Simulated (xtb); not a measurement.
# C3H7Cl2Ga: geometry relaxation (part 4 of 4)

Continued. System: C3H7Cl2Ga (GaCl2(iPr)), SMILES C[CH](C)[Ga]([Cl])[Cl]. Method: GFN2-xTB (xtb 6.7.1). 

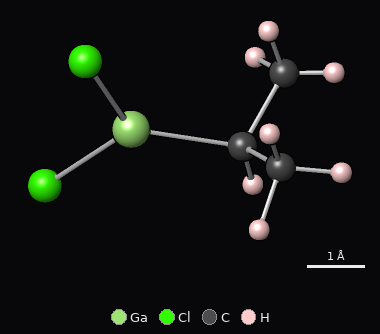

Figure 1. The structure as given in the input (ball-and-stick view, seen at a tilt). Sticks mark near contacts.

The input (coord)
```
$coord
      2.355014491031      2.650492067878     -0.013530439052  ga
      6.469250620521      2.973427365315     -0.029593111112  cl
      0.545904082882      6.181010694732     -0.084773113951  cl
      0.616201894718     -0.769836628650     -0.044446358451  c
     -1.339683541531     -0.782743458081     -2.190513831882  c
     -0.903893799931     -1.312641560688      2.468946079085  c
      1.898210994925     -2.307468981736     -0.077063031362  h
     -0.300712118212     -0.721950968652     -4.293646727762  h
     -2.575696707865      0.730416941690     -2.328369352674  h
     -2.475597915043     -2.511464916889     -2.234223197145  h
     -1.983210876011     -2.614322709852      2.492737730994  h
      0.425566323266     -1.174238019320      3.924526523839  h
     -2.077753874026      0.342853010791      2.673433343031  h
$end
```

File xcontrol
```
$opt
   engine=rf
$end
```

Launched with:
```bash
xtb coord --gfn2 --opt tight -I xcontrol --parallel 1 > xtb.out
```

Key numbers

```csv
quantity,value
outcome,converged
electrons treated,36
total energy,−20.414190 hartree
dispersion energy,−0.009445 hartree
basis functions,49
HOMO,−11.00 eV
LUMO,−7.39 eV
dipole moment,3.44 D
hardware,"1 thread of Intel Xeon @ 2.50GHz (Skylake/Cascade Lake), 189 GiB of memory available, shared host"
peak memory,0.074 GiB
```

Remarks

Settings noted for this run: method = gfn2-xtb; task = optimise; x = {"opt_engine": "rf"}; opt_level = tight; partner = base.

Timing: the xtb run behind this (13 atoms in its input) needed 0.42 s (wall time) on one thread of Intel Xeon at 2.5 GHz (Skylake/Cascade Lake). The machine was shared with other jobs, which can slow a run.
